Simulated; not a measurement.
# Ga2Ge: a trial structure relaxed, part 2 of 2

Aim: relax Ga2Ge from this start, MoSi2 (C11b) type (I4/mmm, No. 139), and see where it ends.

DFT PBE, scalar-relativistic, plane waves, PAW.

### Step 4. Relaxing cell and atoms

Input file input.yaml:

```yaml
crystal:
  lattice:
    - [-1.7969574842, 1.7969574842, 4.4635507107]
    - [1.7969574842, -1.7969574842, 4.4635507107]
    - [1.7969574842, 1.7969574842, -4.4635507107]
  atoms:
    - { symbol: Ga, position: [0.6647644042, 0.6647644042, 0.0] }
    - { symbol: Ga, position: [0.3352355958, 0.3352355958, 0.0] }
    - { symbol: Ge, position: [0.0, 0.0, 0.0] }
basis:
  ecutwfc: 420
kpoints:
  mp_grid: { grid: [18, 18, 18] }
hamiltonian:
  xc: pbe
scf:
  occupations: { method: gaussian, width: 0.1 }
output:
  forces: true
  stress: true
  eigenvalues: true
relax:
  adjacent_minimum: "off"
  f_tol: 0.01
  max_steps: 80
  cell: { stress_tol: 0.05 }
```

On the command line:

```
> dft run input.yaml --threads 1 --pin off --max-ram 2560MiB --backend cpu --events-out ev --progress --plain --runs-dir out
```

The program printed:

```text
Warning: RAYON_NUM_THREADS=1 ignored (pool sized by the plan → 1); use --threads N
basis.fft_grid_basis auto: the FFT boxes are laid along the combinations [[1, 0, 1], [0, 1, 1], [0, 0, 1]] of the cell's own vectors, 3.594, 3.594 and 5.136 Å long. The dense box has 25×25×36 points. Along the cell's own vectors, as sized, it would have 36×36×36, 2.07 times as many. Of the 16 symmetry operations that the crystal satisfies within crystal.symmetry.tolerance (time reversal apart; of a slab, those that keep its plane) the dense box along the cell's own vectors carries 16, and the one as laid loses 12 of those. basis.fft_grid_basis: typed keeps the cell's own vectors: state it where this run's energies or levels are differenced outside the engine with another run's, or held beside a run that keeps those vectors.
Engine: dft, aarch64-unknown-linux-gnu
Pseudopotentials: kind: paw
Pseudopotential: Ga, paw, valence charge 13, recommended cutoff 420 eV (normal), Ga.paw
Pseudopotential: Ge, paw, valence charge 14, recommended cutoff 420 eV (normal), Ge.paw
Functional definition: PBE
  parameter kappa = 0.804
  parameter beta = 0.06672455060314922
  exchange = pbe_x(kappa = kappa, mu = beta*pi^2/3)
  correlation = pbe_c(beta = beta)
Crystal: 3 atoms, lattice volume = 57.652 Å³
Basis set: ecut = 420 eV, 1091 PW (Γ), FFT grids on a1+a3, a2+a3, a3, exchange–correlation on 50×50×72 points (8 copies of the dense FFT grid, shifted against one another)
Bands: 24, of which v1, the nominal top of the filled ones, is band 20 counted from 1 (19 counted from 0)
Symmetry: 16 space group operations
Space group: I4/mmm (ITA 139), of the structure as read, at distance tolerance 3.9e-5 Å
k-points: 480 of 5832
Non-local potential: Ga, projectors of the file, l = 0: 2, l = 1: 2, l = 2: 3, l = 3: 1
Non-local potential: Ge, projectors of the file, l = 0: 2, l = 1: 2, l = 2: 3, l = 3: 1
PAW form: soft (Blöchl's): semilocal exchange-correlation on the pseudo side does not see the compensation charge
PAW one-centre angular grid: Ga, 590 points (default); XC on 64 Gauss nodes
PAW one-centre angular grid: Ge, 590 points (default); XC on 64 Gauss nodes
Initial density: superposition of atomic densities (neutral atoms: chi_scale 0, normalization atom), corrected by the library's trained network
Initial wavefunctions: pseudopotential atomic-orbital guess
Functional: x = pbe(κ = 0.804, μ = 0.2195149727645171), c = pbe(β = 0.06672455060314922)
SCF iter   1: F=—  HF=-11860.633902 eV  |F-HF|=—  |Δ(HF+E_count)|=         —  Δρ=1.40e-3  dr2=8.23e-4  ethr=1.77e-3  ⟨swp⟩=5.3  Hψ=45918  notcnv=0
preconditioner: auto → Kerker (q_TF=auto, 2.567 Å⁻¹)  [metal: Δε(μ)=0.004 eV  Ē_g=17.658 eV  σ=0.100 eV  W_gap=0.02  n_scr=14 (ndim 8)  ℏωp=30.9 eV  f_vac=0.000  D(μ)=1.39/eV (n_scr^D=10)]
SCF iter   2: F=—  HF=-11860.633009 eV  |F-HF|=—  |Δ(HF+E_count)|=   8.92e-4  Δρ=6.65e-4  dr2=3.44e-4  ethr=2.06e-6  ⟨swp⟩=2.0  Hψ=22164  notcnv=0
SCF iter   3: F=—  HF=-11860.632965 eV  |F-HF|=—  |Δ(HF+E_count)|=   4.47e-5  Δρ=4.12e-4  dr2=9.38e-5  ethr=8.60e-7  ⟨swp⟩=2.0  Hψ=18394  notcnv=0
SCF iter   4: F=—  HF=-11860.632938 eV  |F-HF|=—  |Δ(HF+E_count)|=   2.72e-5  Δρ=1.26e-4  dr2=6.18e-6  ethr=2.34e-7  ⟨swp⟩=2.4  Hψ=16360  notcnv=0
SCF iter   5: F=—  HF=-11860.632932 eV  |F-HF|=—  |Δ(HF+E_count)|=   5.89e-6  Δρ=3.86e-5  dr2=6.14e-7  ethr=1.55e-8  ⟨swp⟩=2.0  Hψ=20990  notcnv=0
SCF iter   6: F=—  HF=-11860.632931 eV  |F-HF|=—  |Δ(HF+E_count)|=   4.52e-7  Δρ=1.61e-5  dr2=1.02e-7  ethr=1.53e-9  ⟨swp⟩=2.0  Hψ=20885  notcnv=0
SCF iter   7: F=-11860.632931 eV  HF=-11860.632931 eV  |F-HF|=3.23e-8  |Δ(HF+E_count)|=   8.18e-8  Δρ=7.27e-6  dr2=1.58e-8  ethr=2.50e-10  ⟨swp⟩=4.8  Hψ=42909  notcnv=0
SCF 1 converged in 7 iterations: F = -11860.632931 eV  dr2 = 1.58e-8
relax step   1: F+E_penalty+E_count = -11860.63293130 eV  Δ(F+E_penalty+E_count) = +0.000e0 eV  max|allowed force component| = 3.385e-4 eV/Å  Δτ_max = 0.0000 Å  P = -0.205 GPa  Ω = 57.652 Å³  (7 SCF iters, dr2 threshold 1.00e-7 eV, accepted)
Crystal: 3 atoms, lattice volume = 57.403 Å³
Initial density: handed on by an earlier stage of this run
Initial wavefunctions: those handed on with the density
iter 1 solved again at ethr=4.34e-8 eV; its pass at ethr=3.10e-3 eV (dr2=1.74e-5 eV) is discarded
SCF iter   1: F=—  HF=-11860.633373 eV  |F-HF|=—  |Δ(HF+E_count)|=         —  Δρ=1.46e-4  dr2=1.03e-5  ethr=4.34e-8  ⟨swp⟩=3.1  Hψ=61225  notcnv=0
preconditioner: auto → Kerker (q_TF=auto, 2.569 Å⁻¹)  [metal: Δε(μ)=0.006 eV  Ē_g=17.674 eV  σ=0.100 eV  W_gap=0.03  n_scr=14 (ndim 8)  ℏωp=31.0 eV  f_vac=0.000  D(μ)=1.40/eV (n_scr^D=10)]
SCF iter   2: F=—  HF=-11860.633358 eV  |F-HF|=—  |Δ(HF+E_count)|=   1.46e-5  Δρ=9.75e-5  dr2=4.35e-6  ethr=2.58e-8  ⟨swp⟩=1.6  Hψ=14475  notcnv=0
SCF iter   3: F=—  HF=-11860.633359 eV  |F-HF|=—  |Δ(HF+E_count)|=   2.85e-7  Δρ=3.42e-5  dr2=6.14e-7  ethr=1.09e-8  ⟨swp⟩=2.0  Hψ=16320  notcnv=0
SCF iter   4: F=-11860.633358 eV  HF=-11860.633358 eV  |F-HF|=5.77e-10  |Δ(HF+E_count)|=   4.39e-7  Δρ=8.07e-6  dr2=2.47e-8  ethr=7.50e-10  ⟨swp⟩=5.2  Hψ=50370  notcnv=0
SCF 2 converged in 4 iterations: F = -11860.633358 eV  dr2 = 2.47e-8
relax step   2: F+E_penalty+E_count = -11860.63335810 eV  Δ(F+E_penalty+E_count) = -4.268e-4 eV  max|allowed force component| = 1.462e-3 eV/Å  Δτ_max = 0.0005 Å  P = +0.036 GPa  Ω = 57.403 Å³  energy of the carried Pulay correction = +6.716e-5 eV  (4 SCF iters, dr2 threshold 3.00e-7 eV, accepted)
Crystal: 3 atoms, lattice volume = 57.378 Å³
Basis set: ecut = 420 eV, 1083 PW (Γ), FFT grids on a1+a3, a2+a3, a3, exchange–correlation on 50×50×72 points (8 copies of the dense FFT grid, shifted against one another)
iter 1 solved again at ethr=1.74e-8 eV; its pass at ethr=3.10e-3 eV (dr2=6.96e-6 eV) is discarded
SCF iter   1: F=—  HF=-11860.633577 eV  |F-HF|=—  |Δ(HF+E_count)|=         —  Δρ=1.21e-4  dr2=7.84e-6  ethr=1.74e-8  ⟨swp⟩=3.1  Hψ=64210  notcnv=0
preconditioner: auto → Kerker (q_TF=auto, 2.569 Å⁻¹)  [metal: Δε(μ)=0.014 eV  Ē_g=17.677 eV  σ=0.100 eV  W_gap=0.08  n_scr=14 (ndim 8)  ℏωp=31.0 eV  f_vac=0.000  D(μ)=1.42/eV (n_scr^D=10)]
SCF iter   2: F=—  HF=-11860.633564 eV  |F-HF|=—  |Δ(HF+E_count)|=   1.28e-5  Δρ=8.03e-5  dr2=3.77e-6  ethr=1.74e-8  ⟨swp⟩=1.0  Hψ=11525  notcnv=0
SCF iter   3: F=—  HF=-11860.633564 eV  |F-HF|=—  |Δ(HF+E_count)|=   1.98e-7  Δρ=2.21e-5  dr2=1.78e-7  ethr=9.43e-9  ⟨swp⟩=2.2  Hψ=18698  notcnv=0
SCF iter   4: F=-11860.633564 eV  HF=-11860.633564 eV  |F-HF|=3.81e-9  |Δ(HF+E_count)|=   1.89e-7  Δρ=9.66e-6  dr2=2.82e-8  ethr=8.19e-11  ⟨swp⟩=5.3  Hψ=49667  notcnv=0
SCF 3 converged in 4 iterations: F = -11860.633564 eV  dr2 = 2.82e-8
relax step   3: F+E_penalty+E_count = -11860.63356417 eV  Δ(F+E_penalty+E_count) = -2.061e-4 eV  max|allowed force component| = 8.737e-4 eV/Å  Δτ_max = 0.0009 Å  P = +0.074 GPa  Ω = 57.378 Å³  energy of the carried Pulay correction = +7.165e-5 eV  (4 SCF iters, dr2 threshold 3.28e-8 eV, accepted)
[... 9 lines left out ...]
relax step   4: F+E_penalty+E_count = -11860.63381157 eV  Δ(F+E_penalty+E_count) = -2.474e-4 eV  max|allowed force component| = 1.097e-3 eV/Å  Δτ_max = 0.0001 Å  P = +0.026 GPa  Ω = 57.457 Å³  energy of the carried Pulay correction = +4.448e-5 eV  (5 SCF iters, dr2 threshold 3.90e-8 eV, accepted)
[... 10 lines left out ...]
relax step   5: F+E_penalty+E_count = -11860.63400185 eV  Δ(F+E_penalty+E_count) = -1.903e-4 eV  max|allowed force component| = 1.624e-3 eV/Å  Δτ_max = 0.0011 Å  P = -0.013 GPa  Ω = 57.507 Å³  energy of the carried Pulay correction = +2.578e-5 eV  (6 SCF iters, dr2 threshold 6.37e-9 eV, accepted)
[... 11 lines left out ...]
relax step   6: F+E_penalty+E_count = -11860.63418471 eV  Δ(F+E_penalty+E_count) = -1.829e-4 eV  max|allowed force component| = 5.250e-3 eV/Å  Δτ_max = 0.0010 Å  P = -0.017 GPa  Ω = 57.534 Å³  energy of the carried Pulay correction = +1.059e-5 eV  (6 SCF iters, dr2 threshold 2.38e-8 eV, accepted)
[... 9 lines left out ...]
relax step   7: F+E_penalty+E_count = -11860.63422141 eV  Δ(F+E_penalty+E_count) = -3.670e-5 eV  max|allowed force component| = 2.185e-3 eV/Å  Δτ_max = 0.0014 Å  P = +0.005 GPa  Ω = 57.493 Å³  energy of the carried Pulay correction = +2.624e-5 eV  (5 SCF iters, dr2 threshold 2.59e-8 eV, accepted)
[... 9 lines left out ...]
relax step   8: F+E_penalty+E_count = -11860.63427992 eV  Δ(F+E_penalty+E_count) = -5.852e-5 eV  max|allowed force component| = 3.464e-4 eV/Å  Δτ_max = 0.0003 Å  P = -0.005 GPa  Ω = 57.511 Å³  energy of the carried Pulay correction = +1.935e-5 eV  (5 SCF iters, dr2 threshold 1.16e-8 eV, accepted)
Initial wavefunctions: pseudopotential atomic-orbital guess (no wavefunctions were taken with the density)
iter 1 solved again at ethr=1.09e-7 eV; its pass at ethr=3.10e-3 eV (dr2=4.35e-5 eV) is discarded
SCF iter   1: F=—  HF=-11860.632883 eV  |F-HF|=—  |Δ(HF+E_count)|=         —  Δρ=6.61e-4  dr2=5.27e-6  ethr=1.09e-7  ⟨swp⟩=2.8  Hψ=71040  notcnv=0
SCF iter   2: F=—  HF=-11860.633887 eV  |F-HF|=—  |Δ(HF+E_count)|=   1.00e-3  Δρ=3.35e-4  dr2=1.35e-6  ethr=1.32e-8  ⟨swp⟩=1.5  Hψ=11901  notcnv=0
SCF iter   3: F=—  HF=-11860.634235 eV  |F-HF|=—  |Δ(HF+E_count)|=   3.48e-4  Δρ=5.75e-6  dr2=4.13e-9  ethr=3.38e-9  ⟨swp⟩=1.0  Hψ=11520  notcnv=0
SCF iter   4: F=—  HF=-11860.634235 eV  |F-HF|=—  |Δ(HF+E_count)|=   4.30e-8  Δρ=1.28e-6  dr2=7.82e-10  ethr=1.03e-11  ⟨swp⟩=2.0  Hψ=21144  notcnv=0
SCF iter   5: F=—  HF=-11860.634235 eV  |F-HF|=—  |Δ(HF+E_count)|=  4.55e-10  Δρ=4.63e-7  dr2=1.63e-10  ethr=1.96e-12  ⟨swp⟩=2.0  Hψ=16568  notcnv=0
SCF iter   6: F=-11860.634235 eV  HF=-11860.634235 eV  |F-HF|=5.46e-12  |Δ(HF+E_count)|=  1.64e-11  Δρ=2.13e-7  dr2=2.90e-11  ethr=1.00e-12  ⟨swp⟩=3.6  Hψ=54198  notcnv=0
SCF 9 converged in 6 iterations: F = -11860.634235 eV  dr2 = 2.90e-11
relax step   9: F+E_penalty+E_count = -11860.63423491 eV  Δ(F+E_penalty+E_count) = +4.502e-5 eV  max|allowed force component| = 3.166e-4 eV/Å  Δτ_max = 0.0000 Å  P = -0.005 GPa  Ω = 57.511 Å³  stress off target by 1.47e-2 GPa  SCF on the basis re-selected at this cell (its energy is not comparable with the rows above)  (6 SCF iters)
basis re-selected at this cell: Δ(F+E_penalty+E_count) = +4.502e-5 eV, ΔP = +0.000 GPa vs the last step (what re-selecting the basis moved, of the pressure what is left beyond the Pulay correction that the steps carried, after the strain that the cell walked since its last selection, with what the two solves' SCF thresholds leave and, on support functions, any second-order correction that the steps lacked; it is no measure of the basis error at this ecutwfc). This SCF's stress stands 1.47e-2 GPa from its target on what of the cell is left free (relax.cell.stress_tol is 5.00e-2 GPa) and its largest allowed force component is 3.17e-4 eV/Å (relax.f_tol is 1.00e-2 eV/Å): within both
SCF converged after 6 iterations
Free energy (F): -11860.634235 eV
Harris-Foulkes:  -11860.634235 eV  (|F-HF|=5.46e-12)
Internal energy: -11860.627244 eV  (E = F + TS)
E sigma→0 (E₀):  -11860.630740 eV
Entropy (-TS):   -0.006991 eV (-2.330 meV/atom)
Fermi energy:    9.936838 eV
--- Per-component energies (eV) ---
  E_band       = -192.847272
  E_kinetic    = 339.008473
  E_local      = -5748.766558  (includes V_loc(G=0)·N_el)
  E_nonlocal   = 1259.685456
  E_hartree    = 2627.800963
  E_xc         = -214.123811
  E_vxc        = -180.450585  (∫ρ·V_xc dr)
  E_paw        = -5987.508832  (= ΣΔE_a)
  E_vpaw       = -1117.926188  (= ΣTr[D̂ρ^β])
  E_aug_tail   = 0.000062  (compensation charges beyond the density's cutoff)
  E_ewald      = -4136.722998
  E_smearing   = -0.006991  (= −TS)
  E_closure    = 0.000000  (closes the sum)
  Σ components = -11860.634235   (vs F -11860.634235, Δ=0.00e0)
--- Forces (eV/Å), atoms counted from 1 ---
  atom   1  Ga     0.00000000     0.00000000     0.00031656
  atom   2  Ga    -0.00000000    -0.00000000    -0.00031656
  atom   3  Ge    -0.00000000     0.00000000     0.00000000
  max |Σ_I F_I| component: 1.04e-17 eV/Å
--- Stress (GPa, compression-positive) ---
       -0.000460      -0.000000       0.000000
       -0.000000      -0.000460      -0.000000
        0.000000      -0.000000      -0.014736
  P = ⅓ Tr σ = -0.0052 GPa (-0.052 kbar)
--- Band table (eV; the first three rows and the last of 480) ---
  k-point 0: bands = ["-14.7244", "-14.7174", "-14.7154", "-14.7154", "-14.7101", "-4.9547", "-4.9401", "-4.9166", "-4.8804", "-4.8730", "-4.8730", "-4.8531", "-4.8531", "-4.8288", "-4.7677", "-1.8530", "5.9092", "6.6467", "10.2226", "10.7271", "10.7271", "10.9601", "12.0081", "12.0081"]
  k-point 1: bands = ["-14.7242", "-14.7168", "-14.7155", "-14.7155", "-14.7104", "-4.9518", "-4.9458", "-4.9186", "-4.8878", "-4.8728", "-4.8651", "-4.8569", "-4.8491", "-4.8253", "-4.7662", "-1.7842", "5.9388", "6.7156", "9.3651", "10.1858", "10.4804", "11.7107", "11.7461", "12.9099"]
  k-point 2: bands = ["-14.7234", "-14.7160", "-14.7159", "-14.7149", "-14.7113", "-4.9624", "-4.9436", "-4.9196", "-4.8951", "-4.8719", "-4.8642", "-4.8564", "-4.8424", "-4.8188", "-4.7619", "-1.5778", "5.9895", "6.9222", "8.5302", "9.1805", "9.9047", "11.0489", "13.0824", "14.2871"]
  k-point 479: bands = ["-14.7243", "-14.7176", "-14.7151", "-14.7151", "-14.7101", "-5.0160", "-4.9673", "-4.9349", "-4.9349", "-4.9329", "-4.8172", "-4.7812", "-4.7812", "-4.7748", "-4.7690", "-0.4115", "0.9047", "8.3160", "9.1533", "9.1533", "14.0340", "14.5152", "16.2752", "16.5446"]
--- Relaxed structure (8 steps of the walk, 8 accepted, 1 SCFs on fresh bases) ---
  F+E_penalty+E_count = -11860.63423491 eV   max|allowed force component| = 3.166e-4 eV/Å   (the final SCF, on the basis selected at the relaxed cell)
  cell:  # Å, volume = 57.5106 Å³
    - [-1.8186196465757318, 1.8186196465757318, 4.347143732698713]
    - [1.8186196465757318, -1.8186196465757318, 4.347143732698713]
    - [1.8186196465757318, 1.8186196465757318, -4.347143732698713]
  atoms:
    - { symbol: Ga, position: [0.6647915494990012, 0.6647915494990012, 5.20634437325151e-34] }
    - { symbol: Ga, position: [0.33520845050099873, 0.33520845050099873, 3.3211943143855218e-34] }
    - { symbol: Ge, position: [-2.024177317485743e-21, -2.024177317485534e-21, 3.7679508392769373e-36] }
```

It took 4.3 min on 1 thread of Arm Neoverse V2, shared host; peak memory 0.75 GiB.

The steps of the relaxation:

```csv
step,E - E(step 1) (eV/cell),largest force component (eV/Å),pressure (GPa),volume (Å³)
1,0.0000,0.0003,-0.20,57.65
2,-0.0004,0.0015,0.04,57.40
3,-0.0006,0.0009,0.07,57.38
4,-0.0009,0.0011,0.03,57.46
5,-0.0011,0.0016,-0.01,57.51
6,-0.0013,0.0053,-0.02,57.53
7,-0.0013,0.0022,0.01,57.49
8,-0.0013,0.0003,-0.01,57.51
9,-0.0013,0.0003,-0.01,57.51
```

Step 1 is the start. Step 9 repeats the geometry before it on a plane-wave basis chosen anew for that cell, so its energy need not be comparable with the rows above.

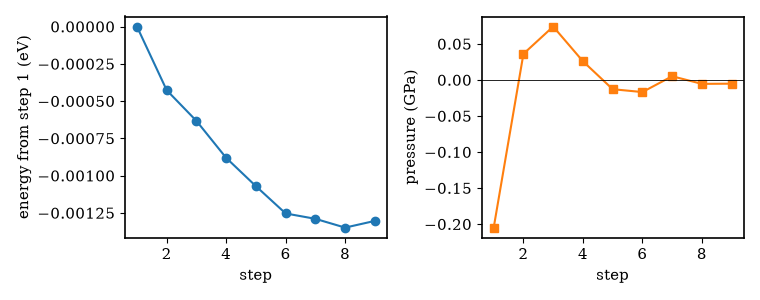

Energy and pressure along the relaxation.

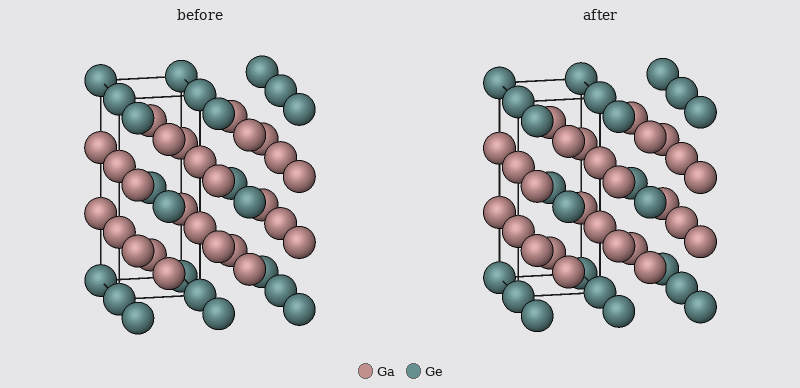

The structure before (left) and after (right) the relaxation, drawn at the same scale.

Lengths and angles in the start's conventional setting:

|  | before | after | change |
| --- | --- | --- | --- |
| a (Å) | 3.594 | 3.637 | +1.2 % |
| b (Å) | 3.594 | 3.637 | +1.2 % |
| c (Å) | 8.927 | 8.694 | -2.6 % |
| volume (Å³/atom) | 19.22 | 19.17 | -0.2 % |
| shortest distance (Å) | 2.936 | 2.865 | -2.4 % |
| space group (0.01 Å) | I4/mmm | I4/mmm | same |

Forces and stress were held to the start's 16 operations: a distortion of lower symmetry was not tested.

### Step 5. Variant: ecutwfc 800 eV

Input file input.yaml:

```yaml
crystal:
  lattice:
    - [-1.8186196466, 1.8186196466, 4.3471437327]
    - [1.8186196466, -1.8186196466, 4.3471437327]
    - [1.8186196466, 1.8186196466, -4.3471437327]
  atoms:
    - { symbol: Ga, position: [0.6647915495, 0.6647915495, 0.0] }
    - { symbol: Ga, position: [0.3352084505, 0.3352084505, 0.0] }
    - { symbol: Ge, position: [0.0, 0.0, 0.0] }
basis:
  ecutwfc: "800 eV"
kpoints:
  mp_grid: { grid: [18, 18, 18] }
hamiltonian:
  xc: pbe
scf:
  occupations: { method: gaussian, width: 0.1 }
output:
  forces: true
  eigenvalues: true
  stress: true
```

On the command line:

```
> dft run input.yaml --threads 1 --pin off --max-ram 2560MiB --backend cpu --events-out ev --progress --plain --runs-dir out
```

The program printed, cut to the lines that bear on the results:

```text
Warning: RAYON_NUM_THREADS=1 ignored (pool sized by the plan → 1); use --threads N
[...]
[... 4 set-up lines as earlier in the session ...]
[...]
Crystal: 3 atoms, lattice volume = 57.511 Å³
Basis set: ecut = 800 eV, 2993 PW (Γ), exchange–correlation on 96×96×96 points (8 copies of the dense FFT grid, shifted against one another)
Bands: 24, of which v1, the nominal top of the filled ones, is band 20 counted from 1 (19 counted from 0)
[... 2 set-up lines as earlier in the session ...]
k-points: 480 of 5832
[...]
SCF iter   1: F=—  HF=-11860.639806 eV  |F-HF|=—  |Δ(HF+E_count)|=         —  Δρ=1.61e-3  dr2=8.89e-4  ethr=1.77e-3  ⟨swp⟩=5.8  Hψ=54067  notcnv=0
[...]
SCF iter   8: F=-11860.638503 eV  HF=-11860.638503 eV  |F-HF|=1.75e-9  |Δ(HF+E_count)|=   3.14e-7  Δρ=2.12e-6  dr2=9.82e-10  ethr=2.50e-10  ⟨swp⟩=7.5  Hψ=63875  notcnv=0
[...]
SCF converged after 8 iterations
Free energy (F): -11860.638503 eV
[...]
E sigma→0 (E₀):  -11860.635008 eV
Entropy (-TS):   -0.006990 eV (-2.330 meV/atom)
Fermi energy:    9.936092 eV
[...]
--- Forces (eV/Å), atoms counted from 1 ---
  atom   1  Ga     0.00000000     0.00000000     0.00033226
  atom   2  Ga     0.00000000     0.00000000    -0.00033226
  atom   3  Ge    -0.00000000     0.00000000    -0.00000000
[...]
--- Stress (GPa, compression-positive) ---
       -0.006486       0.000000       0.000000
        0.000000      -0.006486      -0.000000
        0.000000      -0.000000      -0.022455
  P = ⅓ Tr σ = -0.0118 GPa (-0.118 kbar)
--- Band table (eV; the first three rows and the last of 480) ---
[... band rows left out ...]
[...]
```

It took 85 s on 1 thread of Arm Neoverse V2, shared host; peak memory 1.3 GiB.

| run | ending | energy change | pressure (GPa) | gap (eV) | force (eV/Å) | cycles | time |
| --- | --- | --- | --- | --- | --- | --- | --- |
| step 4 | converged | 0 | 0.0 | 0.00 | 0.00 | - | 4.3 min |
| variant | converged | -1.4 meV/atom | 0.0 | 0.00 | 0.00 | 8 | 85 s |

Changing the cutoff moves the energy by -1.4 meV/atom. More plane waves (800 against 420 eV) lower the energy, so the reference carries about that much basis error.

### Step 6. Results

What follows sums up all 2 parts. Changes of volume or cell count from the first structure of part 1.

Formation energies count from the elements, computed with the same settings in runs not shown here.

| quantity | value |
| --- | --- |
| cell (conventional) | a = 3.637 Å, b = 3.637 Å, c = 8.694 Å, α = 90.00°, β = 90.00°, γ = 90.00° |
| space group | I4/mmm (No. 139) |
| volume | 19.17 Å³/atom |
| gap on the mesh | none (metal) |
| formation energy from the elements | +0.130 eV/atom |

**Reading.** The space group stayed I4/mmm, and from the first guess the volume went from 17.00 to 19.17 Å³/atom. The formation energy of +0.13 eV/atom is positive, so the elements lie lower than this structure; another structure of the compound can lie lower.
